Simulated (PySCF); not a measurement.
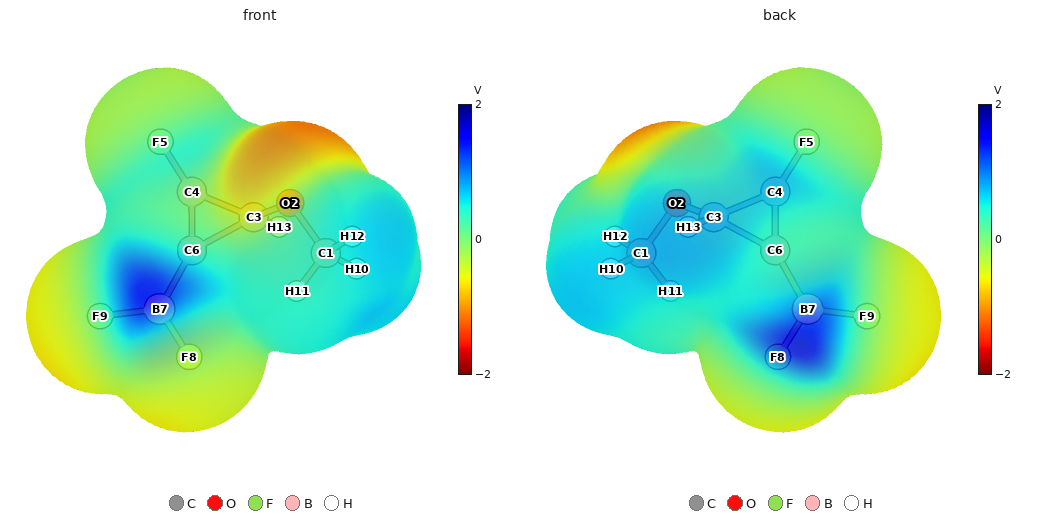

Figure. C4H4BF3O. The molecular electrostatic potential painted on the density surface at 0.001 e/bohr³, seen from the front and from behind; the colour scale runs from red (negative) to blue (positive).

Geometry: GFN2-xTB.

Method: PBE0/pcSseg-1, SCF density, gas phase, non-relativistic in PySCF 2.14.0.

| atom | x (Å) | y (Å) | z (Å) |
| --- | --- | --- | --- |
| C | -1.7995 | 0.6781 | 0.6315 |
| O | -1.2920 | -0.6407 | 0.5503 |
| C | -0.3979 | -0.8134 | -0.4957 |
| C | 0.7808 | -1.6590 | -0.2884 |
| F | 1.1882 | -2.8857 | -0.1137 |
| C | 1.0781 | -0.3792 | -0.3315 |
| B | 2.0657 | 0.7711 | -0.1986 |
| F | 1.6713 | 2.0227 | -0.0742 |
| F | 3.3706 | 0.6003 | -0.2039 |
| H | -2.3401 | 0.9449 | -0.2829 |
| H | -0.9929 | 1.3994 | 0.7946 |
| H | -2.4823 | 0.6887 | 1.4774 |
| H | -0.8543 | -0.7269 | -1.4828 |

Question: Describe the electrostatic potential map.

Answer: The most negative region (about −1.1 V) lies over O2, the most positive (about +1.5 V) over B7. O2 is a likely acceptor of a hydrogen bond.

Question: What dipole moment does the calculation give?

Answer: Its dipole moment is 1.64 D.

Timing: the PBE0/pcSseg-1 NMR shielding run behind this (13 atoms in its input) took 33 s on one thread of Arm Neoverse V1, with a peak memory of 0.77 GiB. The host was shared with other jobs.
